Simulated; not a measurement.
# Fe2CuN2: a trial structure relaxed, part 2 of 3

Aim: relax Fe2CuN2 from this start, NaSn2As2 type (R-3m, No. 166), and see where it ends.

DFT PBE, scalar-relativistic, plane waves, PAW. The steps go on from the part before.

### Step 3. Coarse relaxation

File input.yaml:

```yaml
crystal:
  lattice:
    - [1.5142539026, 0.8742548983, 6.9503405768]
    - [-1.5142539026, 0.8742548983, 6.9503405768]
    - [0.0, -1.7485097967, 6.9503405768]
  atoms:
    - { symbol: Fe, position: [0.2103, 0.2103, 0.2103], spin: 2.48 }
    - { symbol: Fe, position: [0.7897, 0.7897, 0.7897], spin: 2.48 }
    - { symbol: Cu, position: [0.0, 0.0, 0.0], spin: -0.13 }
    - { symbol: "N", position: [0.4074, 0.4074, 0.4074] }
    - { symbol: "N", position: [0.5926, 0.5926, 0.5926] }
basis:
  ecutwfc: 420
kpoints:
  mp_grid: { grid: [6, 6, 6] }
hamiltonian:
  xc: pbe
scf:
  occupations: { method: gaussian, width: 0.1 }
  lower_state_search: "off"
output:
  forces: true
  stress: true
  eigenvalues: true
  populations: true
magnetization:
  spin_polarized: true
relax:
  adjacent_minimum: "off"
  f_tol: 0.04
  max_steps: 70
  cell: { stress_tol: 0.4 }
```

The run is started by

```console
$ dft run input.yaml --threads 1 --pin off --max-ram 2560MiB --backend cpu --events-out ev --progress --plain --runs-dir out
```

Standard output:

```text
Warning: RAYON_NUM_THREADS=1 ignored (pool sized by the plan → 1); use --threads N
basis.fft_grid_basis auto: the FFT boxes are laid along the combinations [[1, 0, -1], [0, 1, -1], [0, 0, 1]] of the cell's own vectors, 3.029, 3.029 and 7.167 Å long. The dense box has 24×24×48 points. Along the cell's own vectors, as sized, it would have 48×48×48, 4.00 times as many. Of the 12 symmetry operations that the crystal satisfies within crystal.symmetry.tolerance (time reversal apart; of a slab, those that keep its plane) the dense box along the cell's own vectors carries 12, and the one as laid loses 8 of those. basis.fft_grid_basis: typed keeps the cell's own vectors: state it where this run's energies or levels are differenced outside the engine with another run's, or held beside a run that keeps those vectors.
Engine: dft, aarch64-unknown-linux-gnu
Pseudopotentials: kind: paw
Pseudopotential: Fe, paw, valence charge 16, recommended cutoff 420 eV (normal), Fe.paw
Pseudopotential: Cu, paw, valence charge 19, recommended cutoff 420 eV (normal), Cu.paw
Pseudopotential: N, paw, valence charge 5, recommended cutoff 420 eV (normal), N.paw
Functional definition: PBE
  parameter kappa = 0.804
  parameter beta = 0.06672455060314922
  exchange = pbe_x(kappa = kappa, mu = beta*pi^2/3)
  correlation = pbe_c(beta = beta)
Crystal: 5 atoms, lattice volume = 55.207 Å³
Basis set: ecut = 420 eV, 1055 PW (Γ), FFT grids on a1−a3, a2−a3, a3, exchange–correlation on 48×48×96 points (8 copies of the dense FFT grid, shifted against one another)
Bands: 40, of which v1, the nominal top of the filled ones, is band 31 counted from 1 (30 counted from 0)
Symmetry: 12 space group operations
Space group: R-3m (ITA 166), of the structure as read, at distance tolerance 3.8e-5 Å
Magnetic group: BNS 166.97 (UNI 1327), of the structure as read, at distance tolerance 3.8e-5 Å
k-points: 32 of 216
Non-local potential: Fe, projectors of the file, l = 0: 3, l = 1: 2, l = 2: 3, l = 3: 1
Non-local potential: Cu, projectors of the file, l = 0: 3, l = 1: 2, l = 2: 3, l = 3: 1
Non-local potential: N, projectors of the file, l = 0: 2, l = 1: 2, l = 2: 1
PAW form: soft (Blöchl's): semilocal exchange-correlation on the pseudo side does not see the compensation charge
PAW one-centre angular grid: Fe, 590 points (default); XC on 64 Gauss nodes
PAW one-centre angular grid: Cu, 590 points (default); XC on 64 Gauss nodes
PAW one-centre angular grid: N, 110 points (default); XC on 64 Gauss nodes
Initial density: superposition of atomic densities (chi_scale 0.1, normalization cell, long waves kept (reshape's long-wave potential 0.56 eV rms))
Starting moments: Σ|m| = 5.09 μB on 3 of 5 sites
Initial wavefunctions: pseudopotential atomic-orbital guess
Functional: x = pbe(κ = 0.804, μ = 0.2195149727645171), c = pbe(β = 0.06672455060314922)
SCF iter   1: F=—  HF=-16376.046527 eV  |F-HF|=—  |Δ(HF+E_count)|=         —  Δρ=6.97e-1 (↑5.72e-1 ↓6.97e-1)  dr2=1.21e3  dr2_m=1.22e1  M=0.449 μB ∫|m|=0.967 μB  β_m=0.30  ethr=3.10e-3  ⟨swp⟩=5.6  Hψ=8197  notcnv=0
preconditioner: auto → Kerker (q_TF=auto, 2.774 Å⁻¹)  [metal: Δε(μ)=0.015 eV  Ē_g=9.021 eV  σ=0.100 eV  W_gap=0.08  n_scr=24 (ndim 8)  ℏωp=30.4 eV  f_vac=0.000  D(μ)=4.72/eV (n_scr^D=50)]
spin=Collinear: Kerker preconditioning applied to the charge; magnetization (m = ρ↑ − ρ↓) channel mixes plain (no charge-response kernel on spin).
SCF iter   2: F=—  HF=-16409.434884 eV  |F-HF|=—  |Δ(HF+E_count)|=    3.34e1  Δρ=3.78e-1 (↑3.78e-1 ↓3.34e-1)  dr2=1.87e2  dr2_m=4.40e-1  M=3.185 μB ∫|m|=3.269 μB  β_m=0.30  ethr=3.10e-3  ⟨swp⟩=4.0  Hψ=7460  notcnv=0  defer=145
SCF iter   3: F=—  HF=-16362.994065 eV  |F-HF|=—  |Δ(HF+E_count)|=    4.64e1  Δρ=1.90e-1 (↑1.84e-1 ↓1.90e-1)  dr2=4.34e1  dr2_m=6.54e-1  M=4.057 μB ∫|m|=4.261 μB  β_m=0.30  ethr=3.10e-3  ⟨swp⟩=4.0  Hψ=7412  notcnv=0  defer=154
SCF iter   4: F=—  HF=-16353.153370 eV  |F-HF|=—  |Δ(HF+E_count)|=    9.84e0  Δρ=1.13e-1 (↑9.92e-2 ↓1.13e-1)  dr2=1.49e1  dr2_m=4.97e-1  M=4.153 μB ∫|m|=4.396 μB  β_m=0.30  ethr=3.10e-3  ⟨swp⟩=3.1  Hψ=6879  notcnv=0  defer=166
SCF iter   5: F=—  HF=-16352.537986 eV  |F-HF|=—  |Δ(HF+E_count)|=   6.15e-1  Δρ=1.05e-1 (↑1.05e-1 ↓9.02e-2)  dr2=2.76e1  dr2_m=3.73e-2  M=3.549 μB ∫|m|=3.924 μB  β_m=1.00  ethr=3.10e-3  ⟨swp⟩=3.4  Hψ=6359  notcnv=0  defer=171
SCF iter   6: F=—  HF=-16351.893363 eV  |F-HF|=—  |Δ(HF+E_count)|=   6.45e-1  Δρ=7.91e-2 (↑5.01e-2 ↓7.91e-2)  dr2=7.79e0  dr2_m=6.25e-1  M=4.339 μB ∫|m|=4.652 μB  β_m=0.30  ethr=3.10e-3  ⟨swp⟩=2.3  Hψ=5549  notcnv=0  defer=130
SCF iter   7: F=—  HF=-16351.644870 eV  |F-HF|=—  |Δ(HF+E_count)|=   2.48e-1  Δρ=5.81e-2 (↑4.14e-2 ↓5.81e-2)  dr2=4.62e0  dr2_m=4.37e-1  M=4.427 μB ∫|m|=4.768 μB  β_m=0.30  ethr=3.10e-3  ⟨swp⟩=2.0  Hψ=3375  notcnv=0  defer=160
SCF iter   8: F=—  HF=-16351.762381 eV  |F-HF|=—  |Δ(HF+E_count)|=   1.18e-1  Δρ=5.42e-2 (↑4.14e-2 ↓5.42e-2)  dr2=4.49e0  dr2_m=2.88e-1  M=4.504 μB ∫|m|=4.866 μB  β_m=0.30  ethr=3.10e-3  ⟨swp⟩=2.0  Hψ=3542  notcnv=0  defer=160
SCF iter   9: F=—  HF=-16351.278460 eV  |F-HF|=—  |Δ(HF+E_count)|=   4.84e-1  Δρ=1.75e-2 (↑1.56e-2 ↓1.75e-2)  dr2=1.18e-1  dr2_m=1.27e-1  M=4.402 μB ∫|m|=4.867 μB  β_m=1.00  ethr=3.10e-3  ⟨swp⟩=2.0  Hψ=3563  notcnv=0  defer=160
SCF iter  10: F=—  HF=-16351.348629 eV  |F-HF|=—  |Δ(HF+E_count)|=   7.02e-2  Δρ=2.07e-2 (↑1.79e-2 ↓2.07e-2)  dr2=1.04e0  dr2_m=1.96e-2  M=4.563 μB ∫|m|=5.027 μB  β_m=0.30  ethr=1.94e-4  ⟨swp⟩=2.0  Hψ=4251  notcnv=0  defer=160
SCF iter  11: F=—  HF=-16351.297101 eV  |F-HF|=—  |Δ(HF+E_count)|=   5.15e-2  Δρ=6.24e-3 (↑4.44e-3 ↓6.24e-3)  dr2=2.84e-2  dr2_m=7.90e-3  M=4.469 μB ∫|m|=5.028 μB  β_m=1.00  ethr=1.94e-4  ⟨swp⟩=2.0  Hψ=3441  notcnv=0  defer=160
SCF iter  12: F=—  HF=-16351.297352 eV  |F-HF|=—  |Δ(HF+E_count)|=   2.51e-4  Δρ=6.20e-3 (↑6.20e-3 ↓1.18e-3)  dr2=2.97e-2  dr2_m=3.84e-3  M=4.447 μB ∫|m|=5.091 μB  β_m=1.00  ethr=4.66e-5  ⟨swp⟩=2.0  Hψ=3766  notcnv=0  defer=161
SCF iter  13: F=—  HF=-16351.302459 eV  |F-HF|=—  |Δ(HF+E_count)|=   5.11e-3  Δρ=2.31e-3 (↑1.62e-3 ↓2.31e-3)  dr2=2.90e-3  dr2_m=1.65e-3  M=4.482 μB ∫|m|=5.133 μB  β_m=0.30  ethr=4.66e-5  ⟨swp⟩=1.1  Hψ=2410  notcnv=0  defer=161
SCF iter  14: F=—  HF=-16351.308085 eV  |F-HF|=—  |Δ(HF+E_count)|=   5.63e-3  Δρ=2.58e-3 (↑1.75e-3 ↓2.58e-3)  dr2=1.39e-3  dr2_m=1.97e-3  M=4.488 μB ∫|m|=5.157 μB  β_m=1.00  ethr=4.75e-6  ⟨swp⟩=2.2  Hψ=3397  notcnv=0  defer=161
SCF iter  15: F=—  HF=-16351.310646 eV  |F-HF|=—  |Δ(HF+E_count)|=   2.56e-3  Δρ=2.31e-3 (↑1.30e-3 ↓2.31e-3)  dr2=6.12e-3  dr2_m=5.53e-4  M=4.506 μB ∫|m|=5.189 μB  β_m=0.30  ethr=2.29e-6  ⟨swp⟩=2.0  Hψ=3141  notcnv=0  defer=161
Mixer restart at iter 15: flushing history
spin-set hold released at iteration 15 (site moments' squared step at or under half its running peak, from the soft ceiling on): the magnetisation degrees of freedom join the quasi-Newton model from the next iteration; the mixer history was flushed
SCF iter  16: F=—  HF=-16351.313404 eV  |F-HF|=—  |Δ(HF+E_count)|=   2.76e-3  Δρ=2.06e-3 (↑2.06e-3 ↓5.02e-4)  dr2=1.21e-3  dr2_m=8.12e-4  M=4.494 μB ∫|m|=5.203 μB  β_m=0.50  ethr=2.29e-6  ⟨swp⟩=2.0  Hψ=3127  notcnv=0  defer=161
SCF iter  17: F=—  HF=-16351.316388 eV  |F-HF|=—  |Δ(HF+E_count)|=   2.98e-3  Δρ=3.99e-3 (↑2.24e-3 ↓3.99e-3)  dr2=1.95e-2  dr2_m=1.50e-3  M=4.531 μB ∫|m|=5.233 μB  β_m=0.20  ethr=1.98e-6  ⟨swp⟩=2.0  Hψ=4290  notcnv=0  defer=161  recentre
SCF iter  18: F=—  HF=-16351.315524 eV  |F-HF|=—  |Δ(HF+E_count)|=   8.64e-4  Δρ=1.62e-3 (↑1.62e-3 ↓7.35e-4)  dr2=3.54e-4  dr2_m=6.87e-4  M=4.505 μB ∫|m|=5.233 μB  β_m=0.47  ethr=1.98e-6  ⟨swp⟩=2.0  Hψ=4309  notcnv=0  defer=161
SCF iter  19: F=—  HF=-16351.317100 eV  |F-HF|=—  |Δ(HF+E_count)|=   1.58e-3  Δρ=5.17e-4 (↑5.17e-4 ↓4.36e-4)  dr2=4.05e-4  dr2_m=1.18e-5  M=4.517 μB ∫|m|=5.293 μB  β_m=0.41  ethr=5.81e-7  ⟨swp⟩=2.0  Hψ=4650  notcnv=0  defer=162
SCF iter  20: F=—  HF=-16351.317085 eV  |F-HF|=—  |Δ(HF+E_count)|=   1.53e-5  Δρ=3.05e-4 (↑3.05e-4 ↓1.28e-4)  dr2=7.66e-5  dr2_m=1.11e-5  M=4.519 μB ∫|m|=5.302 μB  β_m=0.48  ethr=5.81e-7  ⟨swp⟩=2.0  Hψ=3113  notcnv=0  defer=162
SCF iter  21: F=—  HF=-16351.317095 eV  |F-HF|=—  |Δ(HF+E_count)|=   9.83e-6  Δρ=9.00e-5 (↑9.00e-5 ↓7.50e-5)  dr2=1.87e-6  dr2_m=2.96e-6  M=4.520 μB ∫|m|=5.304 μB  β_m=0.73  ethr=1.26e-7  ⟨swp⟩=1.4  Hψ=2447  notcnv=0  defer=161
SCF iter  22: F=—  HF=-16351.317103 eV  |F-HF|=—  |Δ(HF+E_count)|=   7.68e-6  Δρ=1.56e-4 (↑1.56e-4 ↓1.28e-4)  dr2=4.74e-5  dr2_m=8.52e-7  M=4.520 μB ∫|m|=5.306 μB  β_m=0.73  ethr=3.07e-9  ⟨swp⟩=2.0  Hψ=4360  notcnv=0  defer=161
SCF iter  23: F=—  HF=-16351.317101 eV  |F-HF|=—  |Δ(HF+E_count)|=   1.68e-6  Δρ=3.23e-5 (↑3.23e-5 ↓2.49e-5)  dr2=3.88e-7  dr2_m=2.83e-7  M=4.518 μB ∫|m|=5.306 μB  β_m=0.87  ethr=3.07e-9  ⟨swp⟩=2.0  Hψ=3961  notcnv=0  defer=161
SCF iter  24: F=—  HF=-16351.317101 eV  |F-HF|=—  |Δ(HF+E_count)|=   2.63e-7  Δρ=3.18e-5 (↑3.18e-5 ↓1.20e-5)  dr2=5.77e-7  dr2_m=1.34e-7  M=4.518 μB ∫|m|=5.307 μB  β_m=0.93  ethr=6.37e-10  ⟨swp⟩=2.3  Hψ=3767  notcnv=0  defer=161
iter 25 did not close the SCF: its close was put off until two iterations running show no level that it waits for move by more than its bar (scf_convergence_deferred on its scf_iter line)
SCF iter  25: F=-16351.317101 eV  HF=-16351.317101 eV  |F-HF|=7.78e-8  |Δ(HF+E_count)|=   2.41e-9  Δρ=9.62e-6 (↑9.62e-6 ↓6.13e-6)  dr2=9.87e-8  dr2_m=1.30e-8  M=4.518 μB ∫|m|=5.307 μB  β_m=0.97  ethr=1.64e-10  ⟨swp⟩=8.8  Hψ=10619  notcnv=0
iter 26 did not close the SCF: its close was put off until two iterations running show no level that it waits for move by more than its bar (scf_convergence_deferred on its scf_iter line)
SCF iter  26: F=-16351.317101 eV  HF=-16351.317101 eV  |F-HF|=6.35e-8  |Δ(HF+E_count)|=  2.73e-11  Δρ=5.45e-6 (↑5.45e-6 ↓4.15e-6)  dr2=5.72e-8  dr2_m=1.74e-9  M=4.517 μB ∫|m|=5.307 μB  β_m=0.75  ethr=1.62e-10  ⟨swp⟩=2.0  Hψ=7413  notcnv=0
SCF iter  27: F=-16351.317101 eV  HF=-16351.317101 eV  |F-HF|=2.62e-10  |Δ(HF+E_count)|=   3.35e-9  Δρ=6.91e-7 (↑3.48e-7 ↓6.91e-7)  dr2=3.57e-10  dr2_m=4.69e-11  M=4.518 μB ∫|m|=5.307 μB  ethr=9.38e-11  ⟨swp⟩=2.0  Hψ=6717  notcnv=0
SCF 1 converged in 27 iterations: F = -16351.317101 eV  dr2 = 3.57e-10
relax step   1: F+E_penalty+E_count = -16351.31710130 eV  Δ(F+E_penalty+E_count) = +0.000e0 eV  max|allowed force component| = 2.298e0 eV/Å  Δτ_max = 0.0000 Å  P = -19.307 GPa  Ω = 55.207 Å³  (27 SCF iters, dr2 threshold 1.00e-7 eV, accepted)
[... from here on, the SCF cycles and remarks between the steps are left out ...]
relax step   2: F+E_penalty+E_count = -16351.94349166 eV  Δ(F+E_penalty+E_count) = -6.264e-1 eV  max|allowed force component| = 1.268e0 eV/Å  Δτ_max = 0.0647 Å  P = -11.038 GPa  Ω = 51.096 Å³  energy of the carried Pulay correction = +1.011e-2 eV  (14 SCF iters, dr2 threshold 5.00e-7 eV, accepted)
relax step   3: F+E_penalty+E_count = -16352.26259906 eV  Δ(F+E_penalty+E_count) = -3.191e-1 eV  max|allowed force component| = 7.002e-1 eV/Å  Δτ_max = 0.0489 Å  P = +3.134 GPa  Ω = 46.688 Å³  energy of the carried Pulay correction = +2.185e-2 eV  (13 SCF iters, dr2 threshold 5.00e-7 eV, accepted)
relax step   4: F+E_penalty+E_count = -16352.27889073 eV  Δ(F+E_penalty+E_count) = -1.629e-2 eV  max|allowed force component| = 6.877e-1 eV/Å  Δτ_max = 0.0693 Å  P = +5.499 GPa  Ω = 47.062 Å³  energy of the carried Pulay correction = +2.082e-2 eV  (13 SCF iters, dr2 threshold 5.00e-7 eV, accepted)
relax step   5: F+E_penalty+E_count = -16352.32242818 eV  Δ(F+E_penalty+E_count) = -4.354e-2 eV  max|allowed force component| = 2.276e-1 eV/Å  Δτ_max = 0.0301 Å  P = -1.500 GPa  Ω = 48.326 Å³  energy of the carried Pulay correction = +1.737e-2 eV  (12 SCF iters, dr2 threshold 5.00e-7 eV, accepted)
relax step   6: F+E_penalty+E_count = -16352.32905102 eV  Δ(F+E_penalty+E_count) = -6.623e-3 eV  max|allowed force component| = 3.826e-2 eV/Å  Δτ_max = 0.0208 Å  P = +0.362 GPa  Ω = 48.005 Å³  energy of the carried Pulay correction = +1.824e-2 eV  (9 SCF iters, dr2 threshold 5.00e-7 eV, accepted)
relax step   7: F+E_penalty+E_count = -16352.32937298 eV  Δ(F+E_penalty+E_count) = -3.220e-4 eV  max|allowed force component| = 1.151e-2 eV/Å  Δτ_max = 0.0031 Å  P = +0.130 GPa  Ω = 48.122 Å³  energy of the carried Pulay correction = +1.792e-2 eV  (9 SCF iters, dr2 threshold 5.00e-7 eV, accepted)
relax step   8: F+E_penalty+E_count = -16352.31925473 eV  Δ(F+E_penalty+E_count) = +1.012e-2 eV  max|allowed force component| = 1.305e-2 eV/Å  Δτ_max = 0.0000 Å  P = -0.013 GPa  Ω = 48.122 Å³  stress off target by 3.72e-1 GPa  SCF on the basis re-selected at this cell (its energy is not comparable with the rows above)  (9 SCF iters)
basis re-selected at this cell: Δ(F+E_penalty+E_count) = +1.012e-2 eV, ΔP = -0.144 GPa vs the last step (what re-selecting the basis moved, of the pressure what is left beyond the Pulay correction that the steps carried, after the strain that the cell walked since its last selection, with what the two solves' SCF thresholds leave and, on support functions, any second-order correction that the steps lacked; it is no measure of the basis error at this ecutwfc). The dense FFT grid was sized anew with the basis: this SCF ran on 20×20×50 points, the steps before it on 24×24×48, so part of this shift can come from that change (see relax.cell in the input reference). This SCF's stress stands 3.72e-1 GPa from its target on what of the cell is left free (relax.cell.stress_tol is 4.00e-1 GPa) and its largest allowed force component is 1.31e-2 eV/Å (relax.f_tol is 4.00e-2 eV/Å): within both
SCF converged after 9 iterations
Magnetization: 2.9162 μB (31.9581 up, 29.0419 down)
Absolute magnetization: 3.1497 μB (∫|ρ↑−ρ↓|, with the PAW one-centre terms)
Spin contamination: 0.1013 ħ² per cell (⟨S²⟩ above its minimum at these occupations)
Per-site moments (μB) at R_I (Å): [(1.3091209218024549, 0.7649085857225395), (1.3091209218024535, 0.7649085857225381), (0.04507787357251625, 0.9283059239844174), (-0.0006953422927855441, 0.7649085857225381), (-0.0006953422927856508, 0.7649085857225395)]
Free energy (F): -16352.319255 eV
Harris-Foulkes:  -16352.319255 eV  (|F-HF|=1.49e-9)
Internal energy: -16352.306427 eV  (E = F + TS)
E sigma→0 (E₀):  -16352.312841 eV
Entropy (-TS):   -0.012828 eV (-2.566 meV/atom)
Fermi energy:    16.029956 eV
--- Per-component energies (eV) ---
  E_band       = -826.429996
  E_kinetic    = 1259.396625
  E_local      = -9144.607794  (includes V_loc(G=0)·N_el)
  E_nonlocal   = 926.368678
  E_hartree    = 3898.912192
  E_xc         = -443.277628
  E_vxc        = -569.161869  (∫ρ·V_xc dr)
  E_paw        = -4654.117668  (= ΣΔE_a)
  E_vpaw       = -1096.252342  (= ΣTr[D̂ρ^β])
  E_aug_tail   = 0.002072  (compensation charges beyond the density's cutoff)
  E_ewald      = -8194.982903
  E_smearing   = -0.012828  (= −TS)
  E_closure    = -0.000000  (closes the sum)
  Σ components = -16352.319255   (vs F -16352.319255, Δ=0.00e0)
--- Forces (eV/Å), atoms counted from 1 ---
  atom   1  Fe    -0.00000000     0.00000000    -0.01305001
  atom   2  Fe     0.00000000    -0.00000000     0.01305001
  atom   3  Cu     0.00000000     0.00000000     0.00000000
  atom   4  N      0.00000000     0.00000000    -0.00048634
  atom   5  N     -0.00000000    -0.00000000     0.00048634
  max |Σ_I F_I| component: 1.68e-18 eV/Å
--- Stress (GPa, compression-positive) ---
       -0.206302      -0.000000       0.000000
       -0.000000      -0.206302      -0.000000
        0.000000      -0.000000       0.372424
  P = ⅓ Tr σ = -0.0134 GPa (-0.134 kbar)
--- Band table (eV; the first three rows and the last of 64) ---
  k-point 0 ↑: bands = ["-96.2309", "-72.2876", "-72.2727", "-53.6651", "-53.6651", "-53.5591", "-38.3257", "-38.3257", "-38.3100", "-38.3100", "-38.3054", "-38.2109", "-0.9854", "-0.4328", "7.4637", "9.6562", "11.0145", "11.0145", "11.3118", "11.3118", "12.4403", "12.9878", "13.3148", "13.3148", "13.8206", "13.8206", "14.0561", "14.0561", "14.2716", "14.2716", "15.6327", "15.8370", "18.3753", "18.3753", "18.4432", "18.4432", "21.1190", "23.1466", "26.9288", "27.9658"]
[... 3 lines left out ...]
--- Relaxed structure (7 steps of the walk, 7 accepted, 1 SCFs on fresh bases) ---
  F+E_penalty+E_count = -16352.31925473 eV   max|allowed force component| = 1.305e-2 eV/Å   (the final SCF, on the basis selected at the relaxed cell)
  cell:  # Å, volume = 48.1223 Å³
    - [1.3921682299862443, 0.8037687023226159, 7.167577963295626]
    - [-1.3921682299862443, 0.8037687023226159, 7.167577963295626]
    - [-1.6488353685069308e-33, -1.6075374046967947, 7.167577963289844]
  atoms:
    - { symbol: Fe, position: [0.21710618859846542, 0.21710618859846542, 0.2171061885984654] }
    - { symbol: Fe, position: [0.7828938114015346, 0.7828938114015346, 0.7828938114015344] }
    - { symbol: Cu, position: [-7.591643193118632e-20, -7.591643193118621e-20, -7.591643192215769e-20] }
    - { symbol: N, position: [0.4065749966952044, 0.4065749966952044, 0.4065749966952044] }
    - { symbol: N, position: [0.5934250033047958, 0.5934250033047958, 0.5934250033047955] }
--- Löwdin populations: 5 sites ---
  site symbol       q [e]    m [muB]
     0     Fe     15.4447     1.4203
     1     Fe     15.4447     1.4203
     2     Cu     18.1797     0.0482
     3      N      5.7604     0.0243
     4      N      5.7604     0.0243
  spilling = 0.006724 (of n_electrons = 61.000000)
```

Wall time 1.8 min (1 thread of Arm Neoverse V1, shared host); peak memory 0.43 GiB.

The steps of the relaxation:

```
step  E - E(step 1) (eV/cell)  largest force component (eV/Å)  pressure (GPa)  volume (Å³)
   1                   0.0000                          2.2979          -19.31        55.21
   2                  -0.6264                          1.2683          -11.04        51.10
   3                  -0.9455                          0.7002            3.13        46.69
   4                  -0.9618                          0.6877            5.50        47.06
   5                  -1.0053                          0.2276           -1.50        48.33
   6                  -1.0120                          0.0383            0.36        48.00
   7                  -1.0123                          0.0115            0.13        48.12
   8                  -1.0022                          0.0131           -0.01        48.12
```

Step 1 is the start. Step 8 repeats the geometry before it on a plane-wave basis chosen anew for that cell, so its energy need not be comparable with the rows above.

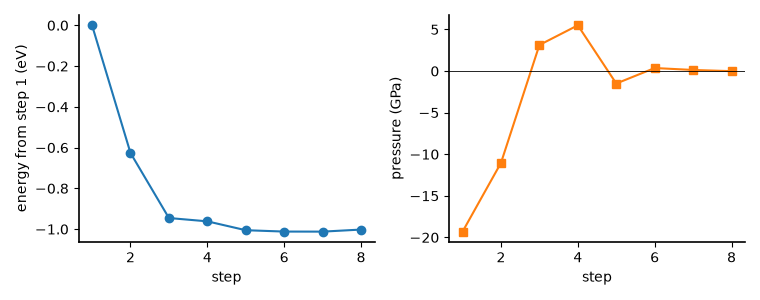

Energy and pressure along the relaxation.

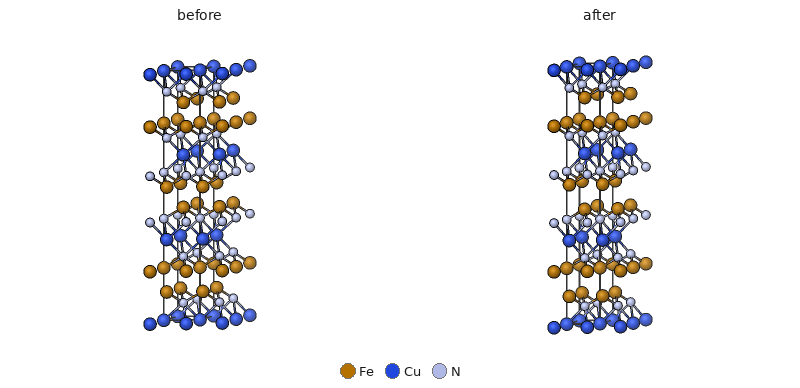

Before and after, at one scale.

Lengths and angles in the start's conventional setting:

|  | before | after | change |
| --- | --- | --- | --- |
| a (Å) | 3.029 | 2.784 | -8.1 % |
| b (Å) | 3.029 | 2.784 | -8.1 % |
| c (Å) | 20.851 | 21.503 | +3.1 % |
| volume (Å³/atom) | 11.04 | 9.62 | -12.8 % |
| shortest distance (Å) | 2.025 | 1.854 | -8.4 % |
| space group (0.01 Å) | R-3m | R-3m | same |

The run keeps the 12 symmetry operations of the start, so it could not have lowered the symmetry.

By site:

```
atom  moment in the atom's sphere (μB)  Löwdin electrons
 Fe1                              1.31             15.44
 Fe2                              1.31             15.44
 Cu3                              0.05             18.18
  N4                              0.00              5.76
  N5                              0.00              5.76
```

The Löwdin counts miss 0.41 of the 61 electrons, which the atomic orbitals do not span, so they are no charges.

[end of part 2 of 3]
